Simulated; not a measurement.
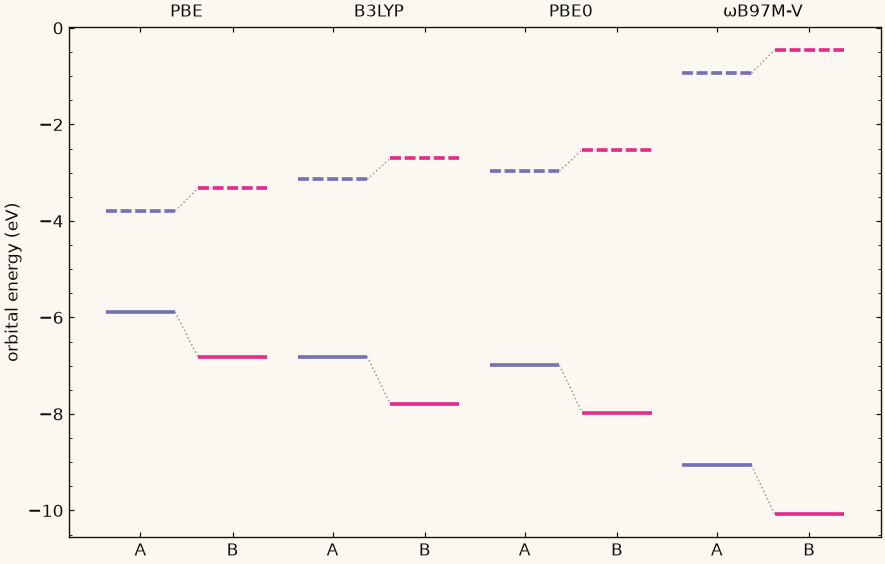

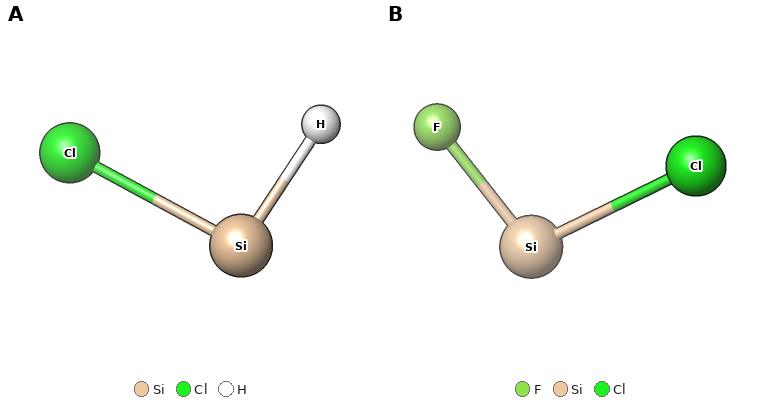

One change: A, SiHCl (SMILES [SiH]Cl), becomes B, SiClF (SMILES F[Si]Cl). H on Si is replaced by F. HOMO (solid) and LUMO (dashed) computed in def2-TZVPP at PBE0-D4/def2-TZVP geometries, both minima by their frequencies, gas phase.

Q: What does the change do to HOMO and LUMO?

A: PBE: the HOMO falls by 0.94 eV, the LUMO rises by 0.48 eV, and the separation goes from 2.09 to 3.51 eV. B3LYP: the HOMO falls by 0.98 eV, the LUMO rises by 0.44 eV, and the separation goes from 3.67 to 5.09 eV. PBE0: the HOMO falls by 0.99 eV, the LUMO rises by 0.45 eV, and the separation goes from 4.02 to 5.46 eV. ωB97M-V: the HOMO falls by 1.02 eV, the LUMO rises by 0.48 eV, and the separation goes from 8.13 to 9.62 eV.

Q: Do the functionals agree on the effect?

A: They agree on the direction for both levels; the HOMO shift lies between −1.02 and −0.94 eV and the LUMO shift between 0.44 and 0.48 eV, while the separations themselves differ by up to 6.1 eV between functionals.
